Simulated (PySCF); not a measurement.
# CISD/STO-6G run of AlNH4 (SMILES [H][Al]([H])[NH2])

Aim: the vertical singlet–triplet gap of AlNH4 at CISD/STO-6G, from 2 runs. The job is set up through a Python script.

The results are computed with PySCF 2.14.0.

## Step 1: The structure to begin with

AlNH4: 6 atoms, total charge 0, spin state singlet. As SMILES, `[H][Al]([H])[NH2]`. The shape comes from GFN2-xTB, which is rough for such elements, and wasn't checked as a minimum. This is one conformer, not always the lowest.

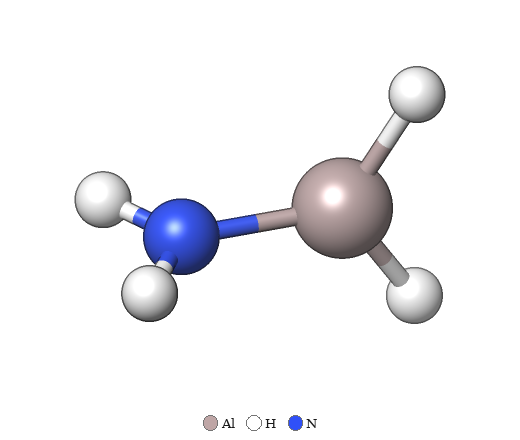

The structure, seen from a chosen angle (aluminium light grey, hydrogen white, nitrogen blue).

## Step 2: The energy at CISD/STO-6G

job.py

```python
# AlH2(NH2)
from pyscf import gto, scf, ci

mol = gto.M(
    atom='''
Al       0.411220       0.709780       0.004090
H        1.951140       0.754090       0.040220
H       -0.317540       2.068550      -0.020570
N       -0.477760      -0.827010      -0.006690
H       -0.803830      -1.337930      -0.819770
H       -0.763230      -1.367490       0.802720
''',
    verbose=3,
    basis='sto-6g',
    max_memory=1860,
    spin=0,
)

mf = scf.RHF(mol)
mf.conv_tol = 1e-10
mf.kernel()
if not mf.converged:
    mf = mf.newton().run(mf.mo_coeff, mf.mo_occ)

cisd = ci.CISD(mf, frozen=6)
cisd.kernel()
e_final = cisd.e_tot
print('E = %.10f Eh' % e_final)
```

The run is started by

```bash
$ OMP_NUM_THREADS=1 python job.py
```

The program printed:

```text
converged SCF energy = -297.577776411953
E(RCISD) = -297.6691620468554  E_corr = -0.09138563490200591
E = -297.6691620469 Eh
```

It took 1 s on 1 thread of Arm Neoverse V1, shared host; peak memory 0.1 GiB.

## Step 3: The triplet

input.py

```python
from pyscf import gto, ci

mol = gto.M(
    atom='''
Al       0.411220       0.709780       0.004090
H        1.951140       0.754090       0.040220
H       -0.317540       2.068550      -0.020570
N       -0.477760      -0.827010      -0.006690
H       -0.803830      -1.337930      -0.819770
H       -0.763230      -1.367490       0.802720
''',
    basis='sto-6g',
    spin=2,
    verbose=4,
    max_memory=1860,
    charge=0,
)

mf = mol.UHF()
mf.conv_tol = 1e-10
mf.kernel()
if not mf.converged:
    mf = mf.newton().run(mf.mo_coeff, mf.mo_occ)

cisd = ci.CISD(mf, frozen=6)
cisd.kernel()
e_tot = cisd.e_tot
print('E = %.10f Eh' % e_tot)
```

The run is started by

```bash
$ OMP_NUM_THREADS=1 python input.py
```

The program printed:

```text
PySCF version 2.14.0

[INPUT] num. atoms = 6
[INPUT] num. electrons = 24
[INPUT] charge = 0
[INPUT] spin (= nelec alpha-beta = 2S) = 2
[INPUT] symmetry False subgroup None
[INPUT] Mole.unit = angstrom
[INPUT] Symbol           X                Y                Z      unit          X                Y                Z       unit  Magmom
[INPUT]  1 Al     0.411220000000   0.709780000000   0.004090000000 AA    0.777093176944   1.341289808694   0.007728979849 Bohr   0.0
[INPUT]  2 H      1.951140000000   0.754090000000   0.040220000000 AA    3.687120230684   1.425023573273   0.076004784730 Bohr   0.0
[INPUT]  3 H     -0.317540000000   2.068550000000  -0.020570000000 AA   -0.600063633594   3.908992974969  -0.038871666382 Bohr   0.0
[INPUT]  4 N     -0.477760000000  -0.827010000000  -0.006690000000 AA   -0.902835553272  -1.562822402277  -0.012642267773 Bohr   0.0
[INPUT]  5 H     -0.803830000000  -1.337930000000  -0.819770000000 AA   -1.519018550709  -2.528321273839  -1.549140785135 Bohr   0.0
[INPUT]  6 H     -0.763230000000  -1.367490000000   0.802720000000 AA   -1.442295670052  -2.584181578081   1.516920954711 Bohr   0.0

nuclear repulsion = 52.4972813227875
number of shells = 12
number of NR pGTOs = 108
number of NR cGTOs = 18
basis = sto-6g
ecp = {}

[... 20 lines left out ...]
WARN: HOMO 0.212496678106697 >= LUMO -0.255831171192461
[... 54 lines left out ...]
converged SCF energy = -297.344828567264  <S^2> = 2.0214714  2S+1 = 3.0142803
[... 1 line left out ...]
******** <class 'pyscf.ci.ucisd.UCISD'> ********
CISD nocc = (np.int64(7), np.int64(5)), nmo = (12, 12)
frozen orbitals 6
max_cycle = 50
direct = 0
conv_tol = 1e-09
max_cycle = 50
max_space = 12
lindep = 0
nroots = 1
Init t2, MP2 energy = -0.0635642511875398
UCISD converged
E(UCISD) = -297.4358819125923  E_corr = -0.09105334532881479
E = -297.4358819126 Eh
```

Run time: 1.2 s. Hardware: 1 thread of Arm Neoverse V1, shared host; peak memory 0.12 GiB.

## Step 4: Results

At CISD/STO-6G, 6 core orbitals frozen:

```
                                                           quantity          value
                                              singlet: total energy  -297.66916 Eh
                      singlet: dipole moment (Hartree–Fock density)         0.28 D
                       singlet: HOMO energy (Hartree–Fock orbitals)       -7.02 eV
                       singlet: LUMO energy (Hartree–Fock orbitals)        8.91 eV
                     singlet: HOMO–LUMO gap (Hartree–Fock orbitals)       15.93 eV
               singlet: correlation energy (6 core orbitals frozen)      -91.4 mEh
                                              triplet: total energy  -297.43588 Eh
                      triplet: dipole moment (Hartree–Fock density)         6.88 D
triplet: HOMO energy (Hartree–Fock orbitals) (highest over α and β)        0.90 eV
 triplet: LUMO energy (Hartree–Fock orbitals) (lowest over α and β)        4.14 eV
               triplet: correlation energy (6 core orbitals frozen)      -91.1 mEh
                         triplet: ⟨S²⟩ of the reference determinant          2.021
                   vertical energy of the triplet above the singlet       6.348 eV
```

**Reading.** At this shape the triplet lies 6.35 eV (612 kJ/mol) above the singlet. In a minimal basis such a difference can be off by several eV, whatever the method. Mulliken charges (singlet) of the mean-field density run from -0.70 on N4 to +1.06 on Al1; they depend strongly on the basis.
